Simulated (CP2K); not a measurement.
# Cyanopyrazine: bond lengths and angles

Cyanopyrazine (C₅H₃N₃), its geometry optimised with PBE in CP2K. Hydrogen atoms carry no label.

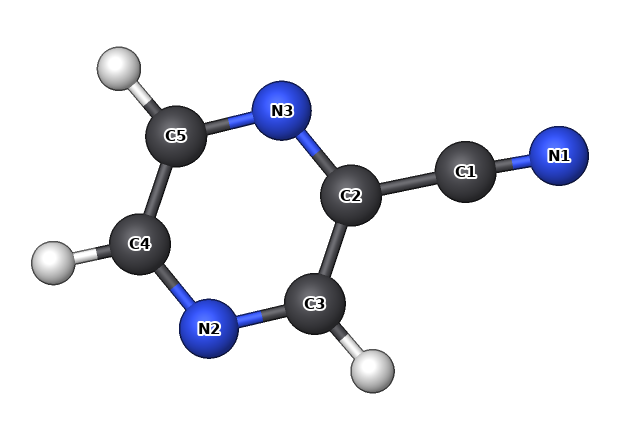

All atoms other than hydrogen lie in one plane, to within 0.01 Å. Among the bonds without hydrogen the shortest is an N–C bond with 1.166 Å, the longest a C–C bond with 1.440 Å.

| bond | length (Å) |
| --- | --- |
| N1–C1 | 1.166 |
| C1–C2 | 1.440 |
| C2–C3 | 1.408 |
| C2–N3 | 1.350 |
| C3–N2 | 1.340 |
| N2–C4 | 1.343 |
| C4–C5 | 1.401 |
| C5–N3 | 1.338 |

```
   angle  degrees
N1–C1–C2    178.1
C1–C2–C3    120.2
C1–C2–N3    117.7
C3–C2–N3    122.2
C2–C3–N2    121.7
C3–N2–C4    116.1
N2–C4–C5    122.1
C4–C5–N3    122.4
C2–N3–C5    115.6
```

Measured cost: 3.1 min on 2 threads of Arm Neoverse V1, shared host (CP2K, relaxation, PBE, C5H3N3, 11 atoms, basis TZV2P-MOLOPT).
